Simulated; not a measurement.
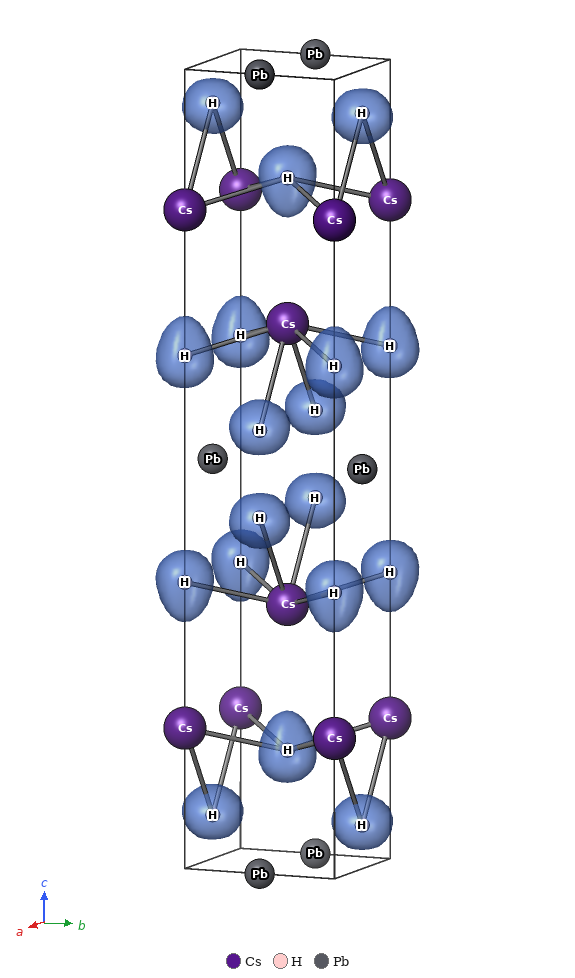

Figure 1: Cs2H4Pb. Isosurface of the ELF at 0.9 (blue), seen slightly off an axis. Core shells and regions of very low density are left out. Sticks mark near contacts.

Space group Immm; a cell that goes back to a database of computed crystals (as listed there, or changed since), not necessarily the ambient phase; started from the Mn2B4Mo-71 prototype, which need not be the ambient phase.

Computed with an electronic-structure code, DFT, PBEsol, plane waves, PAW.

Core electrons are frozen (PAW), and the valence fields are smoothed inside the atomic spheres.

Input file:

```
crystal:
  lattice:
    - [-2.16440779, 2.21203996, 9.23176788]
    - [2.16440779, -2.21203996, 9.23176788]
    - [2.16440779, 2.21203996, -9.23176788]
  atoms:
    - { symbol: Cs, position: [0.186491, 0.186491, 0.0] }
    - { symbol: Cs, position: [0.813509, 0.813509, 0.0] }
    - { symbol: H, position: [0.352264, 0.352264, 0.0] }
    - { symbol: H, position: [0.647736, 0.647736, 0.0] }
    - { symbol: H, position: [0.427806, 0.927806, 0.5] }
    - { symbol: H, position: [0.572194, 0.072194, 0.5] }
    - { symbol: Pb, position: [0.0, 0.5, 0.5] }
kpoints:
  mp_grid: { grid: [8, 8, 8] }
hamiltonian:
  xc: pbesol
scf:
  occupations: { method: fermi_dirac, width: 0.03 }
relax:
  f_tol: 0.01
  cell: {}
  max_steps: 120
output:
  write_density: true
  write_potential: true
  elf: true
  volumetric_format: npy
```

Command:

```sh
dft run input.yaml --threads 4 --pin off --max-ram 4608MiB --backend cpu --events-out ev --progress --plain --runs-dir out
```

Below, planes, directions and counts refer to the conventional cell (a = 3.42 Å, b = 4.00 Å, c = 19.87 Å, α = 90.00°, β = 90.00°, γ = 90.00°).

The fields are those of the run's last geometry, not of the input's.

What do the ELF domains correspond to?

The ELF exceeds this value in eight regions around hydrogen nuclei, counted in one cell of 14 atoms. Regions shared between cells count once. Along the contacts the grid gives the following. Cs–H (2.72 Å): the ELF climbs to about 1 towards the hydrogen: a hydride-like H with a filled shell, bound largely ionically. Pb–H (2.85 Å): the ELF climbs to about 1 towards the hydrogen.

A run of the PBEsol relaxation behind this (7 atoms in its input) needed 69 s of wall time on 4 threads of Intel Xeon Platinum 8488C (Sapphire Rapids), with a peak memory of 0.87 GiB. The host was shared, and the program was a development build.
